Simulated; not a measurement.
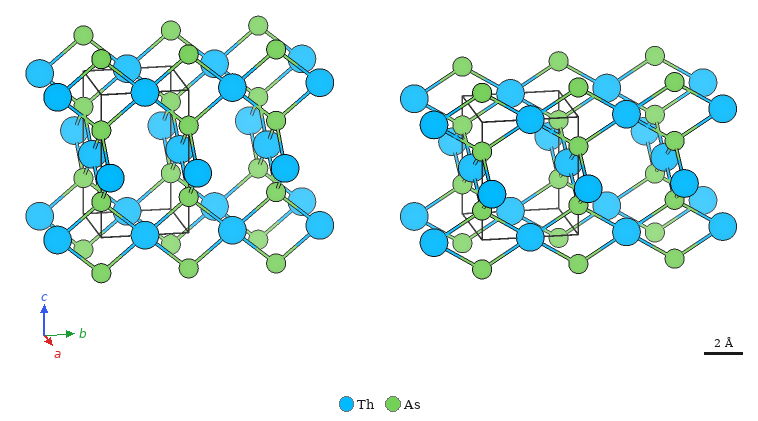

Two geometries of solid ThAs (built on the PtS type) (coarse preliminary run), drawn at one scale. One is the start of a relaxation, the other its converged end. A ball-and-stick model of the cell of the calculation, repeated 1 × 2 × 1 with one cell outlined, seen slightly off an axis.

Method: DFT PBE, scalar-relativistic, plane waves, PAW. (plane-wave cutoff 420 eV; k-point mesh 4 × 4 × 4; occupations gaussian; smearing width 0.05 eV; no spin polarisation; cell relaxed at fixed volume; force threshold 0.04 eV/Å; at most 40 steps)

Question: Which of the two is the end point?

Answer: The left one is the relaxed one. No atom moves by more than 0.005 Å relative to the cell. The drawn cell changes at constant volume: a = b 5.181 → 4.706 Å (−9.2 %), c 6.451 → 7.820 Å (+21.2 %). Some distances before and after: As–As 3.225 → 3.910 Å, As–Th 3.052 → 3.059 Å. Among the angles between lasting bonds that change: As–Th–As 116.2° → 100.6°, Th–As–Th 116.2° → 100.6°, As–Th–As 63.8° → 79.4°. The space group stays P4_2/mmc (No. 131). The energy falls by 193 meV per atom in 5 accepted moves (7 points after the start). All forces vanish by symmetry, so only the cell relaxes. The pressure goes from −6.56 to −7.12 GPa. At 2 points the geometry stayed and the basis and grid were re-selected for the new cell (energy shift of 7.8 meV per atom at most each time).

A run of the PBE fixed-volume relaxation behind this (4 atoms in its input) took 16 s on 2 threads of AMD EPYC 9R45 (Zen 5). The command was `dft run input.yaml --threads 2 --pin off --max-ram 3072MiB --backend cpu --events-out ev --progress --plain --runs-dir out`. The host was shared, and the program was a development build.
